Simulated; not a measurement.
Molecular dynamics of ZrNH$_{3}$ClOF$_{2}$ (part 1 of 3)

System: ZrNH$_{3}$ClOF$_{2}$, multiplicity 2.
Method: UHF/def2-SVP.

It belongs to a series of runs on one base structure; here: dynamics from the highest image of the converged band.

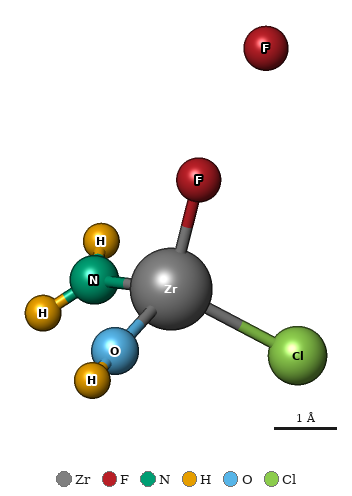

The input geometry (ball-and-stick view, seen at an oblique angle). Sticks mark near contacts.

The input:
```yaml
crystal:
  periodic: [false, false, false]
  atoms:
    - { symbol: Zr, position_ang: [0.028461, -0.09319, -0.059887] }
    - { symbol: F, position_ang: [0.190008, -0.089608, 1.852591] }
    - { symbol: "N", position_ang: [1.888312, 0.051599, -0.844328] }
    - { symbol: H, position_ang: [2.6967, -0.46245, -0.534604] }
    - { symbol: H, position_ang: [2.16285, 0.63956, -1.61309] }
    - { symbol: O, position_ang: [-0.97475, 1.384203, -0.72814] }
    - { symbol: H, position_ang: [-1.546926, 2.080915, -0.997332] }
    - { symbol: Cl, position_ang: [-0.996399, -2.183976, -0.684121] }
    - { symbol: F, position_ang: [-0.291354, -0.235853, 4.50801] }
magnetization:
  spin_polarized: true
  initial_magnetization: 1
basis:
  gaussian: { orbitals: def2-SVP }
hamiltonian:
  xc: hf
md:
  timestep: 0.5
  n_steps: 200
  ensemble: nve
  temperature: 300.0
  initial_velocities: maxwell_boltzmann
  seed: 11498
```

Machine: 4 threads of AMD EPYC (Zen 5), 16 GiB of memory available, shared host.

Launch command:
```bash
dft run input.yaml --threads 4 --pin off --max-ram 5120MiB --backend cpu --events-out ev --progress --plain --runs-dir out
```

The program's output:
```
Engine: dft, x86_64-unknown-linux-gnu
Functional definition: HF
  exchange = exact_x
  correlation = 0
1260 factors; integrals over basis functions are off by at most 2.9e-4 eV
mean field evaluation 1: about -22726.6878 eV, gradient 4.7e1 eV
mean field evaluation 2: about -22726.6909 eV, gradient 4.7e1 eV
mean field evaluation 4: about -22728.9795 eV, gradient 4.4e1 eV
mean field evaluation 8: about -22735.6999 eV, gradient 9.1e-1 eV
mean field evaluation 16: about -22742.3053 eV, gradient 1.4e0 eV
mean field evaluation 32: about -22742.2475 eV, gradient 6.1e0 eV
mean field evaluation 64: about -22742.3008 eV, gradient 1.9e-1 eV
mean field evaluation 96: about -22742.3370 eV, gradient 7.8e-2 eV
mean field evaluation 128: about -22735.6912 eV, gradient 1.1e0 eV
mean field -22742.37232268 eV, -835.7667675247 hartree, gradient 5.2e-6 eV, S^2 0.752455; 2 other end points of the search recorded, 0 dependent functions left out
the calculation of the forces begins
reference -22742.37232268 eV, -835.7667675247 hartree; 33, 32 occupied and 87, 88 virtual orbitals, 1260 factors
md step     0: t =     0.00 fs  T =   300.0 K  F+E_penalty+E_count = -22742.37232268 eV  E_kin = 0.271446 eV  conserved = -22742.10087668 eV  (251 SCF iters)
these checks for a lower state are left out or cut short: starts, cluster_reference, orbital_swaps, neighbouring_geometries, increment
1260 factors; integrals over basis functions are off by at most 2.9e-4 eV
mean field -22742.36657799 eV, -835.7665564114 hartree, gradient 1.4e-7 eV, S^2 0.752455; 0 other end points of the search recorded, 0 dependent functions left out
the calculation of the forces begins
reference -22742.36657799 eV, -835.7665564114 hartree; 33, 32 occupied and 87, 88 virtual orbitals, 1260 factors
md step     1: t =     0.50 fs  T =   293.9 K  F+E_penalty+E_count = -22742.36657799 eV  E_kin = 0.265898 eV  conserved = -22742.10068013 eV  (88 SCF iters)
[... from here on the SCF iterations and repeated set-up lines of each step are left out, up to the last step ...]
md step     2: t =     1.00 fs  T =   278.6 K  F+E_penalty+E_count = -22742.35231988 eV  E_kin = 0.252081 eV  conserved = -22742.10023841 eV  (88 SCF iters)
md step     3: t =     1.50 fs  T =   261.4 K  F+E_penalty+E_count = -22742.33634101 eV  E_kin = 0.236553 eV  conserved = -22742.09978814 eV  (90 SCF iters)
md step     4: t =     2.00 fs  T =   249.8 K  F+E_penalty+E_count = -22742.32561761 eV  E_kin = 0.226069 eV  conserved = -22742.09954906 eV  (90 SCF iters)
md step     5: t =     2.50 fs  T =   247.8 K  F+E_penalty+E_count = -22742.32387303 eV  E_kin = 0.224247 eV  conserved = -22742.09962652 eV  (90 SCF iters)
md step     6: t =     3.00 fs  T =   254.1 K  F+E_penalty+E_count = -22742.32991571 eV  E_kin = 0.229945 eV  conserved = -22742.09997029 eV  (91 SCF iters)
md step     7: t =     3.50 fs  T =   263.1 K  F+E_penalty+E_count = -22742.33841499 eV  E_kin = 0.238014 eV  conserved = -22742.10040127 eV  (91 SCF iters)
md step     8: t =     4.00 fs  T =   267.5 K  F+E_penalty+E_count = -22742.34270319 eV  E_kin = 0.242011 eV  conserved = -22742.10069194 eV  (92 SCF iters)
md step     9: t =     4.50 fs  T =   262.6 K  F+E_penalty+E_count = -22742.33832377 eV  E_kin = 0.237650 eV  conserved = -22742.10067393 eV  (91 SCF iters)
md step    10: t =     5.00 fs  T =   249.0 K  F+E_penalty+E_count = -22742.32561276 eV  E_kin = 0.225274 eV  conserved = -22742.10033871 eV  (86 SCF iters)
md step    11: t =     5.50 fs  T =   232.0 K  F+E_penalty+E_count = -22742.30976800 eV  E_kin = 0.209897 eV  conserved = -22742.09987116 eV  (91 SCF iters)
md step    12: t =     6.00 fs  T =   219.3 K  F+E_penalty+E_count = -22742.29797851 eV  E_kin = 0.198426 eV  conserved = -22742.09955281 eV  (91 SCF iters)
md step    13: t =     6.50 fs  T =   216.1 K  F+E_penalty+E_count = -22742.29514528 eV  E_kin = 0.195575 eV  conserved = -22742.09957069 eV  (90 SCF iters)
md step    14: t =     7.00 fs  T =   222.3 K  F+E_penalty+E_count = -22742.30104206 eV  E_kin = 0.201152 eV  conserved = -22742.09989033 eV  (90 SCF iters)
md step    15: t =     7.50 fs  T =   232.6 K  F+E_penalty+E_count = -22742.31079361 eV  E_kin = 0.210489 eV  conserved = -22742.10030458 eV  (91 SCF iters)
md step    16: t =     8.00 fs  T =   240.3 K  F+E_penalty+E_count = -22742.31799437 eV  E_kin = 0.217404 eV  conserved = -22742.10059011 eV  (90 SCF iters)
md step    17: t =     8.50 fs  T =   240.4 K  F+E_penalty+E_count = -22742.31816398 eV  E_kin = 0.217537 eV  conserved = -22742.10062712 eV  (90 SCF iters)
md step    18: t =     9.00 fs  T =   232.3 K  F+E_penalty+E_count = -22742.31066178 eV  E_kin = 0.210233 eV  conserved = -22742.10042900 eV  (91 SCF iters)
md step    19: t =     9.50 fs  T =   219.3 K  F+E_penalty+E_count = -22742.29852870 eV  E_kin = 0.198420 eV  conserved = -22742.10010866 eV  (90 SCF iters)
md step    20: t =    10.00 fs  T =   206.6 K  F+E_penalty+E_count = -22742.28672330 eV  E_kin = 0.186897 eV  conserved = -22742.09982589 eV  (90 SCF iters)
md step    21: t =    10.50 fs  T =   198.8 K  F+E_penalty+E_count = -22742.27961230 eV  E_kin = 0.179889 eV  conserved = -22742.09972295 eV  (91 SCF iters)
md step    22: t =    11.00 fs  T =   197.7 K  F+E_penalty+E_count = -22742.27876832 eV  E_kin = 0.178914 eV  conserved = -22742.09985450 eV  (91 SCF iters)
md step    23: t =    11.50 fs  T =   201.2 K  F+E_penalty+E_count = -22742.28216719 eV  E_kin = 0.182023 eV  conserved = -22742.10014387 eV  (91 SCF iters)
md step    24: t =    12.00 fs  T =   204.4 K  F+E_penalty+E_count = -22742.28540233 eV  E_kin = 0.184988 eV  conserved = -22742.10041435 eV  (93 SCF iters)
md step    25: t =    12.50 fs  T =   203.2 K  F+E_penalty+E_count = -22742.28438305 eV  E_kin = 0.183882 eV  conserved = -22742.10050058 eV  (91 SCF iters)
md step    26: t =    13.00 fs  T =   196.1 K  F+E_penalty+E_count = -22742.27782150 eV  E_kin = 0.177454 eV  conserved = -22742.10036715 eV  (91 SCF iters)
md step    27: t =    13.50 fs  T =   185.3 K  F+E_penalty+E_count = -22742.26776367 eV  E_kin = 0.167636 eV  conserved = -22742.10012771 eV  (91 SCF iters)
md step    28: t =    14.00 fs  T =   174.6 K  F+E_penalty+E_count = -22742.25790593 eV  E_kin = 0.157969 eV  conserved = -22742.09993716 eV  (91 SCF iters)
md step    29: t =    14.50 fs  T =   167.3 K  F+E_penalty+E_count = -22742.25126431 eV  E_kin = 0.151396 eV  conserved = -22742.09986848 eV  (91 SCF iters)
md step    30: t =    15.00 fs  T =   164.8 K  F+E_penalty+E_count = -22742.24899071 eV  E_kin = 0.149090 eV  conserved = -22742.09990025 eV  (91 SCF iters)
md step    31: t =    15.50 fs  T =   166.5 K  F+E_penalty+E_count = -22742.25059793 eV  E_kin = 0.150610 eV  conserved = -22742.09998770 eV  (92 SCF iters)
md step    32: t =    16.00 fs  T =   170.8 K  F+E_penalty+E_count = -22742.25464237 eV  E_kin = 0.154541 eV  conserved = -22742.10010141 eV  (92 SCF iters)
md step    33: t =    16.50 fs  T =   175.8 K  F+E_penalty+E_count = -22742.25926052 eV  E_kin = 0.159050 eV  conserved = -22742.10021021 eV  (91 SCF iters)
md step    34: t =    17.00 fs  T =   179.5 K  F+E_penalty+E_count = -22742.26270864 eV  E_kin = 0.162437 eV  conserved = -22742.10027137 eV  (91 SCF iters)
md step    35: t =    17.50 fs  T =   181.0 K  F+E_penalty+E_count = -22742.26401319 eV  E_kin = 0.163758 eV  conserved = -22742.10025561 eV  (91 SCF iters)
md step    36: t =    18.00 fs  T =   180.4 K  F+E_penalty+E_count = -22742.26338686 eV  E_kin = 0.163210 eV  conserved = -22742.10017638 eV  (92 SCF iters)
md step    37: t =    18.50 fs  T =   178.9 K  F+E_penalty+E_count = -22742.26200633 eV  E_kin = 0.161917 eV  conserved = -22742.10008903 eV  (93 SCF iters)
md step    38: t =    19.00 fs  T =   178.1 K  F+E_penalty+E_count = -22742.26118397 eV  E_kin = 0.161131 eV  conserved = -22742.10005287 eV  (92 SCF iters)
md step    39: t =    19.50 fs  T =   178.4 K  F+E_penalty+E_count = -22742.26150315 eV  E_kin = 0.161422 eV  conserved = -22742.10008094 eV  (93 SCF iters)
md step    40: t =    20.00 fs  T =   179.6 K  F+E_penalty+E_count = -22742.26263477 eV  E_kin = 0.162507 eV  conserved = -22742.10012759 eV  (92 SCF iters)
md step    41: t =    20.50 fs  T =   181.1 K  F+E_penalty+E_count = -22742.26397432 eV  E_kin = 0.163831 eV  conserved = -22742.10014319 eV  (93 SCF iters)
md step    42: t =    21.00 fs  T =   182.5 K  F+E_penalty+E_count = -22742.26530140 eV  E_kin = 0.165158 eV  conserved = -22742.10014344 eV  (93 SCF iters)
md step    43: t =    21.50 fs  T =   183.8 K  F+E_penalty+E_count = -22742.26652611 eV  E_kin = 0.166332 eV  conserved = -22742.10019387 eV  (93 SCF iters)
md step    44: t =    22.00 fs  T =   184.0 K  F+E_penalty+E_count = -22742.26680223 eV  E_kin = 0.166497 eV  conserved = -22742.10030526 eV  (92 SCF iters)
md step    45: t =    22.50 fs  T =   181.3 K  F+E_penalty+E_count = -22742.26444465 eV  E_kin = 0.164061 eV  conserved = -22742.10038357 eV  (93 SCF iters)
md step    46: t =    23.00 fs  T =   174.6 K  F+E_penalty+E_count = -22742.25831991 eV  E_kin = 0.158002 eV  conserved = -22742.10031746 eV  (93 SCF iters)
md step    47: t =    23.50 fs  T =   165.1 K  F+E_penalty+E_count = -22742.24945355 eV  E_kin = 0.149349 eV  conserved = -22742.10010441 eV  (93 SCF iters)
md step    48: t =    24.00 fs  T =   156.0 K  F+E_penalty+E_count = -22742.24105594 eV  E_kin = 0.141188 eV  conserved = -22742.09986809 eV  (94 SCF iters)
md step    49: t =    24.50 fs  T =   151.3 K  F+E_penalty+E_count = -22742.23669286 eV  E_kin = 0.136935 eV  conserved = -22742.09975818 eV  (94 SCF iters)
md step    50: t =    25.00 fs  T =   152.7 K  F+E_penalty+E_count = -22742.23803705 eV  E_kin = 0.138197 eV  conserved = -22742.09984044 eV  (94 SCF iters)
md step    51: t =    25.50 fs  T =   158.9 K  F+E_penalty+E_count = -22742.24383906 eV  E_kin = 0.143774 eV  conserved = -22742.10006491 eV  (92 SCF iters)
md step    52: t =    26.00 fs  T =   166.1 K  F+E_penalty+E_count = -22742.25064663 eV  E_kin = 0.150335 eV  conserved = -22742.10031199 eV  (92 SCF iters)
md step    53: t =    26.50 fs  T =   170.4 K  F+E_penalty+E_count = -22742.25463463 eV  E_kin = 0.154174 eV  conserved = -22742.10046036 eV  (369 SCF iters)
md step    54: t =    27.00 fs  T =   169.2 K  F+E_penalty+E_count = -22742.25350788 eV  E_kin = 0.153071 eV  conserved = -22742.10043686 eV  (93 SCF iters)
md step    55: t =    27.50 fs  T =   162.9 K  F+E_penalty+E_count = -22742.24766554 eV  E_kin = 0.147424 eV  conserved = -22742.10024149 eV  (87 SCF iters)
md step    56: t =    28.00 fs  T =   155.0 K  F+E_penalty+E_count = -22742.24018840 eV  E_kin = 0.140232 eV  conserved = -22742.09995636 eV  (86 SCF iters)
md step    57: t =    28.50 fs  T =   150.1 K  F+E_penalty+E_count = -22742.23551314 eV  E_kin = 0.135782 eV  conserved = -22742.09973085 eV  (93 SCF iters)
md step    58: t =    29.00 fs  T =   151.8 K  F+E_penalty+E_count = -22742.23708421 eV  E_kin = 0.137365 eV  conserved = -22742.09971937 eV  (93 SCF iters)
md step    59: t =    29.50 fs  T =   160.3 K  F+E_penalty+E_count = -22742.24500761 eV  E_kin = 0.145033 eV  conserved = -22742.09997443 eV  (92 SCF iters)
md step    60: t =    30.00 fs  T =   171.2 K  F+E_penalty+E_count = -22742.25532090 eV  E_kin = 0.154946 eV  conserved = -22742.10037500 eV  (92 SCF iters)
md step    61: t =    30.50 fs  T =   178.1 K  F+E_penalty+E_count = -22742.26187849 eV  E_kin = 0.161193 eV  conserved = -22742.10068516 eV  (92 SCF iters)
md step    62: t =    31.00 fs  T =   176.0 K  F+E_penalty+E_count = -22742.25994124 eV  E_kin = 0.159228 eV  conserved = -22742.10071315 eV  (92 SCF iters)
md step    63: t =    31.50 fs  T =   164.3 K  F+E_penalty+E_count = -22742.24910545 eV  E_kin = 0.148671 eV  conserved = -22742.10043472 eV  (93 SCF iters)
md step    64: t =    32.00 fs  T =   147.8 K  F+E_penalty+E_count = -22742.23369462 eV  E_kin = 0.133697 eV  conserved = -22742.09999780 eV  (93 SCF iters)
md step    65: t =    32.50 fs  T =   133.6 K  F+E_penalty+E_count = -22742.22049018 eV  E_kin = 0.120857 eV  conserved = -22742.09963274 eV  (92 SCF iters)
md step    66: t =    33.00 fs  T =   127.8 K  F+E_penalty+E_count = -22742.21516308 eV  E_kin = 0.115633 eV  conserved = -22742.09953055 eV  (94 SCF iters)
md step    67: t =    33.50 fs  T =   132.1 K  F+E_penalty+E_count = -22742.21930785 eV  E_kin = 0.119563 eV  conserved = -22742.09974528 eV  (93 SCF iters)
md step    68: t =    34.00 fs  T =   143.1 K  F+E_penalty+E_count = -22742.22960298 eV  E_kin = 0.129437 eV  conserved = -22742.10016551 eV  (93 SCF iters)
md step    69: t =    34.50 fs  T =   153.6 K  F+E_penalty+E_count = -22742.23954426 eV  E_kin = 0.138976 eV  conserved = -22742.10056780 eV  (92 SCF iters)
md step    70: t =    35.00 fs  T =   157.2 K  F+E_penalty+E_count = -22742.24292021 eV  E_kin = 0.142195 eV  conserved = -22742.10072489 eV  (93 SCF iters)
md step    71: t =    35.50 fs  T =   151.2 K  F+E_penalty+E_count = -22742.23732768 eV  E_kin = 0.136802 eV  conserved = -22742.10052549 eV  (92 SCF iters)
md step    72: t =    36.00 fs  T =   139.0 K  F+E_penalty+E_count = -22742.22584477 eV  E_kin = 0.125786 eV  conserved = -22742.10005852 eV  (92 SCF iters)
md step    73: t =    36.50 fs  T =   128.2 K  F+E_penalty+E_count = -22742.21560248 eV  E_kin = 0.116006 eV  conserved = -22742.09959677 eV  (93 SCF iters)
md step    74: t =    37.00 fs  T =   126.2 K  F+E_penalty+E_count = -22742.21360526 eV  E_kin = 0.114167 eV  conserved = -22742.09943813 eV  (93 SCF iters)
md step    75: t =    37.50 fs  T =   135.5 K  F+E_penalty+E_count = -22742.22224924 eV  E_kin = 0.122560 eV  conserved = -22742.09968888 eV  (92 SCF iters)
md step    76: t =    38.00 fs  T =   152.0 K  F+E_penalty+E_count = -22742.23773180 eV  E_kin = 0.137550 eV  conserved = -22742.10018156 eV  (92 SCF iters)
md step    77: t =    38.50 fs  T =   167.9 K  F+E_penalty+E_count = -22742.25253567 eV  E_kin = 0.151922 eV  conserved = -22742.10061397 eV  (92 SCF iters)
md step    78: t =    39.00 fs  T =   176.0 K  F+E_penalty+E_count = -22742.25998996 eV  E_kin = 0.159227 eV  conserved = -22742.10076341 eV  (92 SCF iters)
md step    79: t =    39.50 fs  T =   173.7 K  F+E_penalty+E_count = -22742.25773372 eV  E_kin = 0.157141 eV  conserved = -22742.10059292 eV  (92 SCF iters)
md step    80: t =    40.00 fs  T =   163.8 K  F+E_penalty+E_count = -22742.24838587 eV  E_kin = 0.148166 eV  conserved = -22742.10022017 eV  (92 SCF iters)
md step    81: t =    40.50 fs  T =   152.4 K  F+E_penalty+E_count = -22742.23776215 eV  E_kin = 0.137928 eV  conserved = -22742.09983382 eV  (93 SCF iters)
md step    82: t =    41.00 fs  T =   146.2 K  F+E_penalty+E_count = -22742.23190271 eV  E_kin = 0.132286 eV  conserved = -22742.09961639 eV  (93 SCF iters)
md step    83: t =    41.50 fs  T =   148.7 K  F+E_penalty+E_count = -22742.23418144 eV  E_kin = 0.134504 eV  conserved = -22742.09967766 eV  (93 SCF iters)
md step    84: t =    42.00 fs  T =   158.7 K  F+E_penalty+E_count = -22742.24360187 eV  E_kin = 0.143603 eV  conserved = -22742.09999935 eV  (93 SCF iters)
md step    85: t =    42.50 fs  T =   171.0 K  F+E_penalty+E_count = -22742.25513179 eV  E_kin = 0.154710 eV  conserved = -22742.10042196 eV  (92 SCF iters)
md step    86: t =    43.00 fs  T =   178.5 K  F+E_penalty+E_count = -22742.26221737 eV  E_kin = 0.161509 eV  conserved = -22742.10070844 eV  (92 SCF iters)
md step    87: t =    43.50 fs  T =   176.6 K  F+E_penalty+E_count = -22742.26043868 eV  E_kin = 0.159763 eV  conserved = -22742.10067580 eV  (92 SCF iters)
md step    88: t =    44.00 fs  T =   165.7 K  F+E_penalty+E_count = -22742.25027244 eV  E_kin = 0.149946 eV  conserved = -22742.10032614 eV  (92 SCF iters)
md step    89: t =    44.50 fs  T =   151.6 K  F+E_penalty+E_count = -22742.23701758 eV  E_kin = 0.137147 eV  conserved = -22742.09987086 eV  (92 SCF iters)
md step    90: t =    45.00 fs  T =   141.5 K  F+E_penalty+E_count = -22742.22758766 eV  E_kin = 0.127993 eV  conserved = -22742.09959437 eV  (93 SCF iters)
md step    91: t =    45.50 fs  T =   139.9 K  F+E_penalty+E_count = -22742.22623814 eV  E_kin = 0.126591 eV  conserved = -22742.09964671 eV  (93 SCF iters)
md step    92: t =    46.00 fs  T =   146.2 K  F+E_penalty+E_count = -22742.23227877 eV  E_kin = 0.132328 eV  conserved = -22742.09995054 eV  (92 SCF iters)
md step    93: t =    46.50 fs  T =   155.7 K  F+E_penalty+E_count = -22742.24116049 eV  E_kin = 0.140866 eV  conserved = -22742.10029440 eV  (92 SCF iters)
md step    94: t =    47.00 fs  T =   162.6 K  F+E_penalty+E_count = -22742.24763010 eV  E_kin = 0.147134 eV  conserved = -22742.10049610 eV  (92 SCF iters)
md step    95: t =    47.50 fs  T =   163.6 K  F+E_penalty+E_count = -22742.24854756 eV  E_kin = 0.148055 eV  conserved = -22742.10049271 eV  (92 SCF iters)
md step    96: t =    48.00 fs  T =   158.7 K  F+E_penalty+E_count = -22742.24394255 eV  E_kin = 0.143614 eV  conserved = -22742.10032847 eV  (92 SCF iters)
md step    97: t =    48.50 fs  T =   150.6 K  F+E_penalty+E_count = -22742.23638824 eV  E_kin = 0.136289 eV  conserved = -22742.10009971 eV  (92 SCF iters)
md step    98: t =    49.00 fs  T =   143.2 K  F+E_penalty+E_count = -22742.22949114 eV  E_kin = 0.129581 eV  conserved = -22742.09991008 eV  (91 SCF iters)
md step    99: t =    49.50 fs  T =   139.7 K  F+E_penalty+E_count = -22742.22622331 eV  E_kin = 0.126379 eV  conserved = -22742.09984391 eV  (92 SCF iters)
md step   100: t =    50.00 fs  T =   141.1 K  F+E_penalty+E_count = -22742.22758350 eV  E_kin = 0.127645 eV  conserved = -22742.09993850 eV  (93 SCF iters)
md step   101: t =    50.50 fs  T =   145.8 K  F+E_penalty+E_count = -22742.23205209 eV  E_kin = 0.131899 eV  conserved = -22742.10015340 eV  (54 SCF iters)
md step   102: t =    51.00 fs  T =   150.2 K  F+E_penalty+E_count = -22742.23627222 eV  E_kin = 0.135900 eV  conserved = -22742.10037174 eV  (93 SCF iters)
md step   103: t =    51.50 fs  T =   150.7 K  F+E_penalty+E_count = -22742.23686195 eV  E_kin = 0.136396 eV  conserved = -22742.10046637 eV  (92 SCF iters)
md step   104: t =    52.00 fs  T =   145.8 K  F+E_penalty+E_count = -22742.23233108 eV  E_kin = 0.131936 eV  conserved = -22742.10039467 eV  (91 SCF iters)
md step   105: t =    52.50 fs  T =   136.5 K  F+E_penalty+E_count = -22742.22372491 eV  E_kin = 0.123498 eV  conserved = -22742.10022681 eV  (89 SCF iters)
md step   106: t =    53.00 fs  T =   125.5 K  F+E_penalty+E_count = -22742.21360560 eV  E_kin = 0.113535 eV  conserved = -22742.10007036 eV  (93 SCF iters)
md step   107: t =    53.50 fs  T =   115.4 K  F+E_penalty+E_count = -22742.20444291 eV  E_kin = 0.104461 eV  conserved = -22742.09998191 eV  (93 SCF iters)
```

Timing: the run behind this (9 atoms in its input) took 3.9 min of wall time on 4 threads of AMD EPYC 9R45 (Zen 5). The machine was shared, and the program was a development build.
